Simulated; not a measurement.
# (BaO)3(AgCl)1 [001] superlattice, started as rocksalt type, mode at Γ of 100.8i cm⁻¹, pattern of space group no. 99: energy from the parent against largest atomic shift, fitted and tested on a withheld row

System: (BaO)3(AgCl)1 [001] superlattice, started as rocksalt type, mode at Γ of 100.8i cm⁻¹, pattern of space group no. 99, 1 Ag, 3 Ba, 1 Cl and 3 O in the cell. Cell as run: a = 3.825, b = 3.825, c = 11.591 Å, angles 90.0, 90.0, 90.0°, 8 atoms. From the study “(BaO)3(AgCl)1 [001] superlattice, started as rocksalt type: following an unstable mode”.

Method: DFT PBEsol, scalar-relativistic, plane waves, PAW. Settings shared by all rows: cutoff 420 eV. Each path keeps the symmetry of its pattern, so a lower phase may lie along a pattern not tried. Spin-orbit coupling is left out, which can matter for the heavy elements here. The starting cell was built on a prototype and not taken from a measurement, so the phase need not exist.

Computed values, one withheld:

```csv
largest atomic shift (Å),energy from the parent (meV/atom)
0,0.00
0.04,-0.45
0.08,-1.79
0.14,-5.30
0.22,-12.05
0.32,-21.07
0.45,?
0.6,31.97
```

Q: What energy from the parent should the row at largest atomic shift = 0.45 Å hold? Fit a suitable law to the other rows.

**Law.** Measured from the parent, where it is zero, the energy is expanded in even powers of the amplitude, as for a mode whose two signs are alike. In symbols, E = c2 u² + c4 u⁴ + c6 u⁶, with energy from the parent in meV/atom.

**Fit.** Least squares on 6 rows gives c2 = -282.73, c4 = 640.466 and c6 = 1087.71.

```csv
largest atomic shift (Å),computed,fit,computed − fit
0.04,-0.45,-0.451,0.001
0.08,-1.79,-1.783,-0.007
0.14,-5.30,-5.287,-0.013
0.22,-12.05,-12.060,0.010
0.32,-21.07,-21.068,-0.002
0.6,31.97,31.970,0.000
```

The quadratic term is negative, so the parent is unstable along this mode; the fit's minimum lies at u = 0.397 Å, 24.4 meV/atom down.

**Prediction.** At largest atomic shift = 0.45 Å the law predicts -21.958 meV/atom. The computed value is -22.69 meV/atom, 0.732 below the prediction (3.3 % of it). The row lies between fitted rows, so this is an interpolation. The miss is 99 times the rms residual of the fit, 0.007.

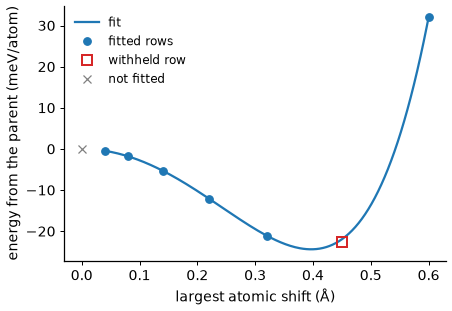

The rows, the fitted law and the withheld row.

Wall times in the study that this comes from, which may hold more runs than are used here (PBEsol, Ba3AgClO3, 8 atoms, cutoff 420 eV), all on 8 threads of Arm Neoverse V1, shared host:

| run | k-mesh | runs | wall time |
| --- | --- | --- | --- |
| SCF | 6×6×2 | 1 | 2.6 s |
| cell relaxation | 6×6×2 | 1 | 12 s |
| cell relaxation | 8×8×4 | 2 | 9.1 to 24 s each |
| DFPT phonons | 8×8×4 | 1 | 3.1 min |
| SCF | 8×8×4 | 8 | 3.8 to 6.1 s each |

[Logs are printed without paths, hosts, clocks, repeated set-up lines and the standing remarks that a program may print on its own settings, such as how far it seeks lower states.]

[Hosts, paths, dates, database ids (printed as entryN), source tags and the programs' standing remarks are cut or masked in the printed files.]
